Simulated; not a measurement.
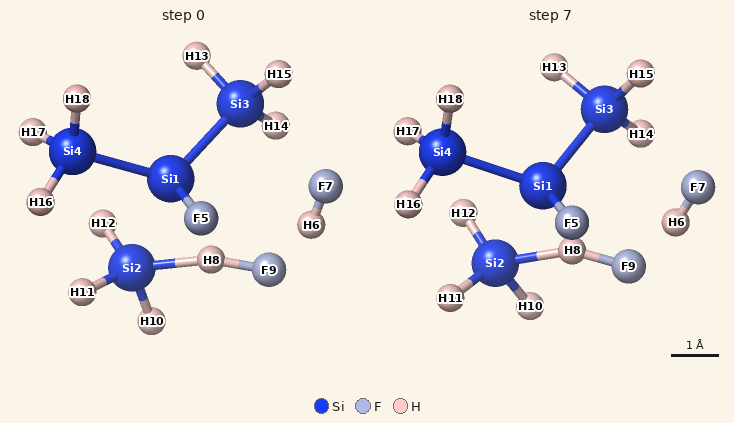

The structure of Si₄H₁₁F₃ before (left) and after (right) a constrained relaxation, at one scale.

A ball-and-stick model, seen at a tilt.

The reaction that was planned forms Si1–F7, H6–F9, Si2–H8 and breaks Si1–Si2, H6–F7, H8–F9 (atoms numbered from 1 in input order).

Computed with an electronic-structure code, RKS PBE0-D4/def2-SVP. (held fixed: the distance between atoms 1 (Si) and 7 (F), the distance between atoms 6 (H) and 9 (F), the distance between atoms 2 (Si) and 8 (H), the distance between atoms 1 (Si) and 2 (Si), the distance between atoms 6 (H) and 7 (F), the distance between atoms 8 (H) and 9 (F), counting from 1; force threshold 0.04 eV/Å; at most 150 steps)

Describe what moved and what it gained.

Answer. The largest move after the best rigid fit is that of H10, 0.42 Å. By element the largest moves are H 0.42 Å, Si 0.24 Å, F 0.23 Å. Among the contacts that change: Si1–H8 2.250 → 1.930 Å, Si3–H15 1.455 → 1.486 Å, Si3–H14 1.459 → 1.484 Å, Si3–H13 1.480 → 1.504 Å. Bond angles that change, for instance: Si3–Si1–Si4 122.1° → 115.0°, H8–Si2–H10 87.6° → 80.7°, Si3–Si1–F5 112.0° → 118.5°. Over 7 geometry steps the energy falls by 40.5 kJ/mol. Largest force component left free by the constraints: 0.96 eV/Å at the start, 0.031 eV/Å at the end. The run took about 10 s of wall time on a shared GPU.

Hardware: one NVIDIA H100 GPU, with 4 threads of AMD EPYC 7R13. The host and GPU were shared, and the program was a development build.
